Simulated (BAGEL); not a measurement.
# CH7BSi (SMILES CB[SiH3]): PBE0/6-311+G(d,p) (density fitting with qzvpp-jkfit)

Aim: the energy change on altering one bond length of CH7BSi at PBE0/6-311+G** (density fitting with qzvpp-jkfit), from 2 runs. 

The calculation is run with BAGEL 1.2.2.

**1. Starting point**

CH7BSi has 10 atoms, charge 0, and is taken as a singlet. SMILES: `CB[SiH3]`. The shape is that of a PBE0-D4/def2-TZVP optimisation.

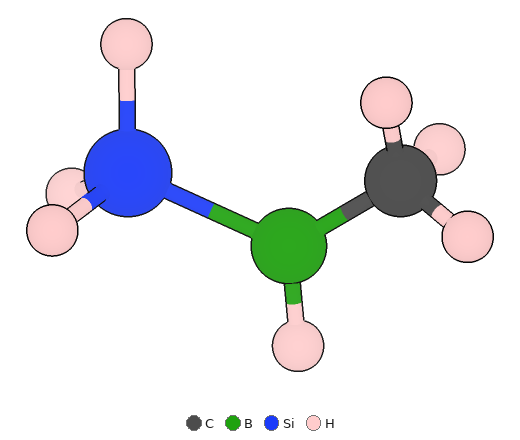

Viewed from a chosen angle; carbon dark grey, boron green, silicon blue, hydrogen pink.

**2. The energy at PBE0/6-311+G(d,p) (density fitting with qzvpp-jkfit)**

input.json

```json
{ "bagel" : [

{
  "title" : "molecule",
  "basis" : "6-311+gss.json",
  "df_basis" : "qzvpp-jkfit",
  "angstrom" : true,
  "geometry" : [
    { "atom" : "C", "xyz" : [   -1.087900,    0.975000,   -0.576900 ] },
    { "atom" : "B", "xyz" : [    0.112000,    0.000300,   -0.689900 ] },
    { "atom" : "Si", "xyz" : [    1.014100,   -0.883100,    0.884800 ] },
    { "atom" : "H", "xyz" : [   -1.958400,    0.307500,   -0.716200 ] },
    { "atom" : "H", "xyz" : [   -1.157900,    1.712200,   -1.380000 ] },
    { "atom" : "H", "xyz" : [   -1.228600,    1.454100,    0.393400 ] },
    { "atom" : "H", "xyz" : [    0.516800,   -0.288200,   -1.783700 ] },
    { "atom" : "H", "xyz" : [    1.154200,   -2.354100,    0.685500 ] },
    { "atom" : "H", "xyz" : [    0.324900,   -0.654200,    2.186700 ] },
    { "atom" : "H", "xyz" : [    2.393700,   -0.320800,    0.999300 ] }
  ]
},
{
  "title" : "ks",
  "xc_func" : "pbe0"
},
{
  "title" : "print",
  "file" : "orbitals.molden",
  "orbitals" : true
}

]}
```

The basis set 6-311+G** is read from a file made from the Basis Set Exchange's data (not shown).

Started as:

```sh
$ BAGEL_NUM_THREADS=1 BAGEL input.json > input.out
```

The log of the run:

```text
* using 1 threads per process

  ===============================================================
  ===============================================================

  *** Geometry ***

  { "atom" : "C", "xyz" : [     -2.055833,      1.842483,     -1.090183 ] },
  { "atom" : "B", "xyz" : [      0.211649,      0.000567,     -1.303722 ] },
  { "atom" : "Si", "xyz" : [      1.916371,     -1.668817,      1.672030 ] },
  { "atom" : "H", "xyz" : [     -3.700840,      0.581091,     -1.353422 ] },
  { "atom" : "H", "xyz" : [     -2.188114,      3.235589,     -2.607822 ] },
  { "atom" : "H", "xyz" : [     -2.321718,      2.747851,      0.743418 ] },
  { "atom" : "H", "xyz" : [      0.976610,     -0.544619,     -3.370704 ] },
  { "atom" : "H", "xyz" : [      2.181122,     -4.448604,      1.295407 ] },
  { "atom" : "H", "xyz" : [      0.613972,     -1.236259,      4.132264 ] },
  { "atom" : "H", "xyz" : [      4.523437,     -0.606224,      1.888403 ] },

  Number of auxiliary basis functions:      404

  Since a DF basis is specified, we compute 2- and 3-index integrals:
    o Being stored without compression. Storage requirement is 0.043 GB

  Number of basis functions:      116
  Number of electrons      :       32

    * METHOD: MOLECULE                             0.20

  *** Kohn-Sham DFT ***

    * Removing 17352 points whose weight is below 1.00e-10
    * Grid points: 131708

  === Nuclear Repulsion ===
    91.0613288949

       - DIIS with orbital gradients will be used.

  === KS iteration (pbe0 / 6-311+gss.json) ===
      0       -264.94447899          0.24913452           0.45
      1       -226.96597866          0.15997011           0.43
      2       -271.00550368          0.21417665           0.43
      3       -315.75909145          0.16077282           0.43
      4       -338.53786465          0.14004471           0.43
      5       -332.15286919          0.14348748           0.43
      6       -336.49756463          0.13515886           0.43
      7       -239.59430318          0.23071686           0.43
      8       -355.13465213          0.04605767           0.43
      9       -356.35109942          0.01257258           0.43
     10       -356.41514167          0.00680579           0.43
     11       -356.43193456          0.00117072           0.43
     12       -356.43256212          0.00047126           0.43
     13       -356.43266847          0.00011992           0.44
     14       -356.43267475          0.00002595           0.43
     15       -356.43267513          0.00000437           0.43
     16       -356.43267514          0.00000153           0.44
     17       -356.43267514          0.00000073           0.44
     18       -356.43267514          0.00000018           0.44
     19       -356.43267514          0.00000006           0.44
     20       -356.43267514          0.00000002           0.44
     21       -356.43267514          0.00000001           0.44
    * SCF iteration converged.

    * Permanent dipole moment:
           (    0.364058,    -0.230867,     0.196020) a.u.

    * METHOD: KS                                  10.50

    * METHOD: PRINT                                0.03

  ===============================================================
```

Run time: 11 s. Hardware: 1 thread of Arm Neoverse V1, shared host; peak memory 0.66 GiB.

**3. The distorted shape, same level**

input.json

```json
{ "bagel": [

{
  "title": "molecule",
  "basis": "6-311+gss.json",
  "df_basis": "qzvpp-jkfit",
  "angstrom": "true",
  "geometry": [
    { "atom": "C", "xyz": [      -1.411734,       1.205796,       0.298123 ] },
    { "atom": "B", "xyz": [      -0.211834,       0.231096,       0.185123 ] },
    { "atom": "Si", "xyz": [       0.690266,      -0.652304,       1.759823 ] },
    { "atom": "H", "xyz": [      -2.282234,       0.538296,       0.158823 ] },
    { "atom": "H", "xyz": [      -1.481734,       1.942996,      -0.504977 ] },
    { "atom": "H", "xyz": [      -1.552434,       1.684896,       1.268423 ] },
    { "atom": "H", "xyz": [       0.516800,      -0.288200,      -1.783700 ] },
    { "atom": "H", "xyz": [       0.830366,      -2.123304,       1.560523 ] },
    { "atom": "H", "xyz": [       0.001066,      -0.423404,       3.061723 ] },
    { "atom": "H", "xyz": [       2.069866,      -0.090004,       1.874323 ] }
  ]
},

{
  "title": "ks",
  "xc_func": "pbe0"
},

{
  "title": "print",
  "file": "orbitals.molden",
  "orbitals": "true"
}

]}
```

The basis set 6-311+G** is read from a file made from the Basis Set Exchange's data (not shown).

Started as:

```sh
$ BAGEL_NUM_THREADS=1 BAGEL input.json > input.out
```

The log of the run:

```text
* using 1 threads per process

  ===============================================================
  ===============================================================

  *** Geometry ***

  { "atom" : "C", "xyz" : [     -2.667791,      2.278624,      0.563371 ] },
  { "atom" : "B", "xyz" : [     -0.400308,      0.436708,      0.349832 ] },
  { "atom" : "Si", "xyz" : [      1.304414,     -1.232676,      3.325583 ] },
  { "atom" : "H", "xyz" : [     -4.312797,      1.017232,      0.300132 ] },
  { "atom" : "H", "xyz" : [     -2.800071,      3.671730,     -0.954268 ] },
  { "atom" : "H", "xyz" : [     -2.933675,      3.183992,      2.396972 ] },
  { "atom" : "H", "xyz" : [      0.976610,     -0.544619,     -3.370704 ] },
  { "atom" : "H", "xyz" : [      1.569164,     -4.012463,      2.948961 ] },
  { "atom" : "H", "xyz" : [      0.002014,     -0.800118,      5.785818 ] },
  { "atom" : "H", "xyz" : [      3.911480,     -0.170083,      3.541957 ] },

  Number of auxiliary basis functions:      404

  Since a DF basis is specified, we compute 2- and 3-index integrals:
    o Being stored without compression. Storage requirement is 0.043 GB

  Number of basis functions:      116
  Number of electrons      :       32

    * METHOD: MOLECULE                             0.20

  *** Kohn-Sham DFT ***

    * Removing 16586 points whose weight is below 1.00e-10
    * Grid points: 132474

  === Nuclear Repulsion ===
    88.9607230064

       - DIIS with orbital gradients will be used.

  === KS iteration (pbe0 / 6-311+gss.json) ===
      0       -264.84991536          0.24582130           0.45
      1       -230.87132454          0.14834355           0.43
      2       -271.51728539          0.21403518           0.44
      3       -307.85141570          0.16167805           0.44
      4       -330.59225474          0.14937595           0.44
      5       -329.45324721          0.15744924           0.44
      6       -329.48560833          0.15719530           0.44
      7       -193.70597188          0.18852646           0.43
      8       -343.41905875          0.11164019           0.43
      9       -352.70621527          0.06998390           0.43
     10       -354.05322059          0.07447137           0.43
     11       -356.05936024          0.02262481           0.43
     12       -356.14652031          0.01858877           0.44
     13       -356.30429682          0.00523585           0.44
     14       -356.32140702          0.00175320           0.44
     15       -356.32361538          0.00015042           0.44
     16       -356.32362663          0.00004170           0.44
     17       -356.32362743          0.00001419           0.45
     18       -356.32362749          0.00000575           0.44
     19       -356.32362751          0.00000082           0.44
     20       -356.32362751          0.00000019           0.44
     21       -356.32362751          0.00000008           0.44
     22       -356.32362751          0.00000002           0.45
     23       -356.32362751          0.00000001           0.44
    * SCF iteration converged.

    * Permanent dipole moment:
           (    0.629800,    -0.406860,    -0.620931) a.u.

    * METHOD: KS                                  11.44

    * METHOD: PRINT                                0.03

  ===============================================================
```

It took 12 s on 1 thread of Arm Neoverse V1, shared host; peak memory 0.67 GiB.

**4. Summary of results**

Level: PBE0/6-311+G** (density fitting with qzvpp-jkfit).

| quantity | value |
| --- | --- |
| first shape: total energy | -356.43268 Eh |
| first shape: dipole moment | 1.20 D |
| first shape: HOMO energy | -7.93 eV |
| first shape: LUMO energy | -1.80 eV |
| first shape: HOMO–LUMO gap | 6.13 eV |
| distorted shape: total energy | -356.32363 Eh |
| distorted shape: dipole moment | 2.47 D |
| distorted shape: HOMO energy | -6.94 eV |
| distorted shape: LUMO energy | -2.25 eV |
| distorted shape: HOMO–LUMO gap | 4.69 eV |
| energy change with the B2–H7 bond stretched from 1.201 to 2.163 Å | 2.967 eV |

With the B2–H7 bond stretched from 1.201 to 2.163 Å the energy rises by 2.97 eV (286 kJ/mol). The first shape isn't relaxed at this level, so the change isn't measured from a minimum.
